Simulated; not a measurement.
# Soft modes of SbAs

SbAs, hexagonal, space group P6₃mc (No. 186); a = 4.864 Å and c = 6.010 Å. Frequencies computed with PBEsol from force constants that density-functional perturbation theory gave on 2 × 2 × 2 wavevectors (a plane-wave cutoff of 420 eV and 12 × 12 × 6 k-points), at the computed lattice constants.

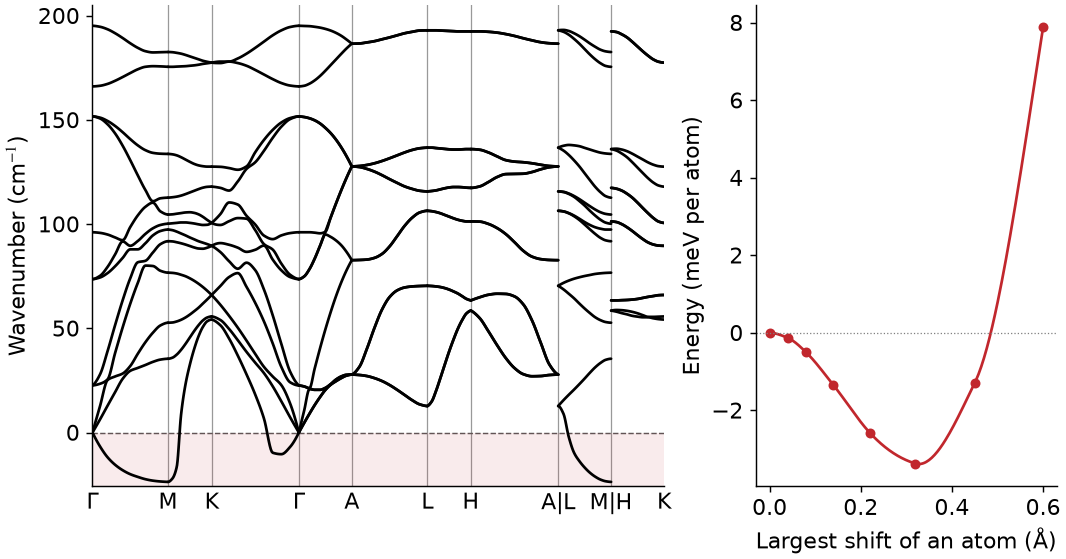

Imaginary frequencies are drawn below zero, as usual. One branch dips below zero; the softest mode has 23.7i cm⁻¹, at M. A static lattice of this kind isn't a minimum of the energy with PBEsol: displacing the atoms along the softest mode lowers it. The right-hand panel shows the energy as the atoms are moved along this pattern in the fixed cell: it falls to −3.4 meV per atom at a shift of about 0.32 Å and then rises again, one side of a double well. Interpolated over the whole Brillouin zone, roughly 2 % of the modes are imaginary. So small an imaginary frequency can change sign with the volume or the settings. Vibrations at finite temperature, which this calculation leaves out, can still hold such a structure together.

The structure was drawn up for calculations; no measured crystal of this kind stands behind it.

Measured cost: 18 min on 4 threads of Arm Neoverse V1, shared host (DFPT phonons, PBEsol, SbAs, 4 atoms, k-mesh 12×12×6, cutoff 420 eV, q-mesh 2×2×2).
